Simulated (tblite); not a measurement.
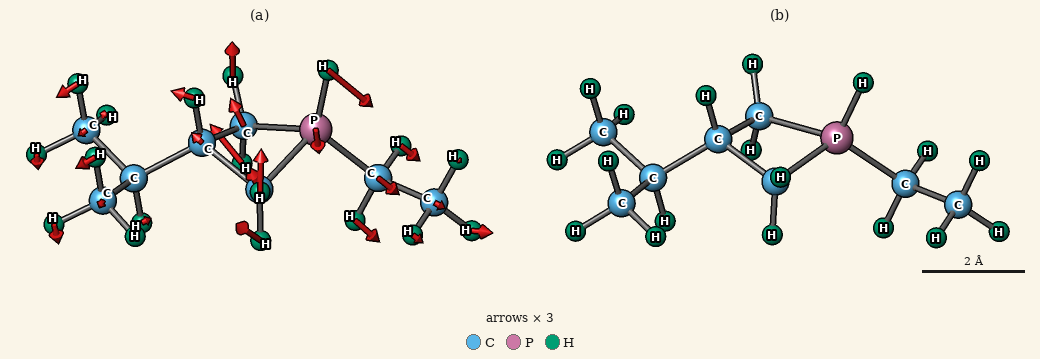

The structure of C8H18P (charge +1) before (left) and after (right) a relaxation, at one scale. The red arrows give the displacements, magnified 3 times.

The picture is a ball-and-stick view, seen from a free direction.

Method: tblite 0.8.0, GFN2-xTB geometry optimisation, gas phase. 

Q: What changed between the two?

A: An H atom moves most after the best rigid fit: 0.45 Å. By element the largest moves are H 0.45 Å, P 0.23 Å, C 0.23 Å. Among the contacts that change: C–P 1.784 → 1.819 Å, H–P 1.404 → 1.382 Å, C–H 1.108 → 1.086 Å, C–C 1.579 → 1.559 Å. Among the angles between lasting bonds that change: C–P–C 105.6° → 122.4°, C–P–H 125.3° → 108.9°, C–P–C 106.4° → 120.9°. After 88 geometry steps the energy has fallen by 15.1 kcal/mol. The run took 0.89 s on 1 thread of Arm Neoverse V1 (shared host).
